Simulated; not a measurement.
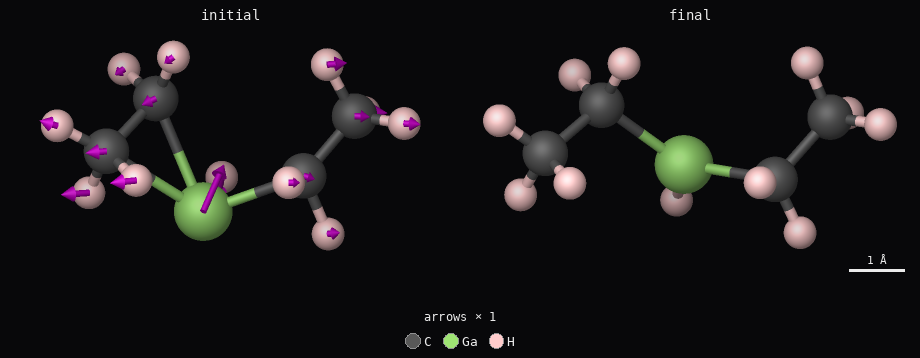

The structure of C₄H₁₁Ga (coarse preliminary run) before (left) and after (right) a relaxation, at one scale. The purple arrows give the displacements, at their true length.

Style: ball-and-stick. Shown face on.

The start comes from a force field.

Computed with RKS PBE-D4/def2-SVP.

Input
```yaml
crystal:
  periodic: [false, false, false]
  atoms:
    - {symbol: C, position_ang: [-0.761900, -0.174100, 2.139600]}
    - {symbol: C, position_ang: [0.394600, 0.460600, 1.426800]}
    - {symbol: Ga, position_ang: [-1.357200, 0.361500, 0.015000]}
    - {symbol: C, position_ang: [-0.203600, -0.416800, -1.463100]}
    - {symbol: C, position_ang: [1.099800, -0.250000, -2.090500]}
    - {symbol: H, position_ang: [-0.555500, -0.359600, 3.178700]}
    - {symbol: H, position_ang: [-1.102700, -1.050600, 1.605500]}
    - {symbol: H, position_ang: [-1.605600, 0.620100, 2.106400]}
    - {symbol: H, position_ang: [0.727200, 1.406300, 1.989300]}
    - {symbol: H, position_ang: [1.234400, -0.268300, 1.445600]}
    - {symbol: H, position_ang: [-0.703600, 1.861300, -0.387100]}
    - {symbol: H, position_ang: [-0.368600, -1.456100, -1.060500]}
    - {symbol: H, position_ang: [-1.111900, -0.201200, -2.234300]}
    - {symbol: H, position_ang: [1.179800, 0.812000, -2.418500]}
    - {symbol: H, position_ang: [1.875000, -0.457900, -1.303600]}
    - {symbol: H, position_ang: [1.236800, -0.909900, -2.905000]}
basis:
  gaussian: {orbitals: def2-SVP}
hamiltonian: {xc: pbe, dispersion: d4}
relax: {f_tol: 0.03, max_steps: 200}
```

Command:
```bash
dft run in.yaml --threads 4 --pin off --events-out ev --progress --plain --max-ram 11315MiB
```

Q: Summarise the run.

A: Over 12 accepted moves (13 points after the start) the energy falls by 466.3 kJ/mol. The largest force component goes from 4.5 to 0.012 eV/Å. The line search rejected the trial step at point 7 of the run, counted from 0. The largest move after the best rigid fit is that of Ga3, 1.07 Å. By element the largest moves are Ga 1.07 Å, H 0.60 Å, C 0.40 Å. Among the contacts that change: Ga3–H8 2.122 → 3.145 Å, Ga3–H7 2.142 → 3.143 Å, C1–Ga3 2.271 → 2.939 Å, C2–Ga3 2.252 → 1.999 Å. Among the angles between lasting bonds that change: C2–Ga3–H11 79.0° → 119.5°, C1–C2–Ga3 71.3° → 111.7°, C4–Ga3–H11 87.0° → 120.0°.

Time and hardware: the run behind this (16 atoms in its input) took 31 s on 4 threads of Arm Neoverse V1. The host was shared, and the program was a development build.
